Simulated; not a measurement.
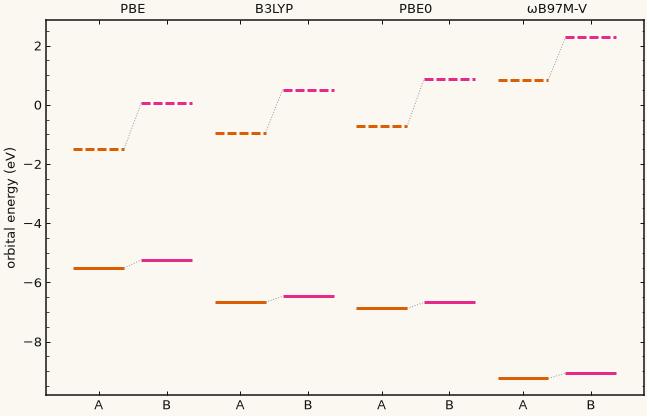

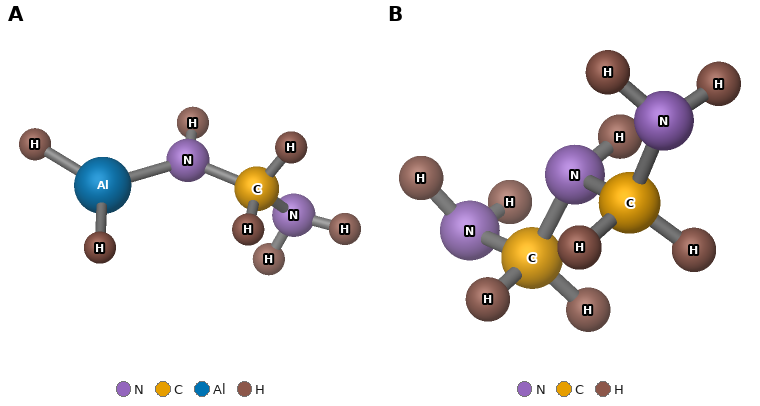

One change: A, CH₇AlN₂ (SMILES NC[NH][AlH2]), becomes B, C₂H₉N₃ (SMILES NCNCN). AlH₂ on N is replaced by CH₄N (bound through C). HOMO (solid) and LUMO (dashed) computed in def2-TZVPP at PBE0-D4/def2-TZVP geometries, both minima by their frequencies, gas phase. Empty levels above zero depend strongly on the basis.

> What does the change do to HOMO and LUMO?

PBE: the HOMO rises by 0.27 eV, the LUMO rises by 1.54 eV, and the separation goes from 4.03 to 5.30 eV. B3LYP: the HOMO rises by 0.20 eV, the LUMO rises by 1.45 eV, and the separation goes from 5.73 to 6.98 eV. PBE0: the HOMO rises by 0.21 eV, the LUMO rises by 1.61 eV, and the separation goes from 6.15 to 7.55 eV. ωB97M-V: the HOMO rises by 0.17 eV, the LUMO rises by 1.42 eV, and the separation goes from 10.09 to 11.34 eV.

> Do the functionals agree on the effect?

They agree on the direction for both levels; the HOMO shift lies between 0.17 and 0.27 eV and the LUMO shift between 1.42 and 1.61 eV, while the separations themselves differ by up to 6.1 eV between functionals.

Note: one conformer of each flexible molecule.
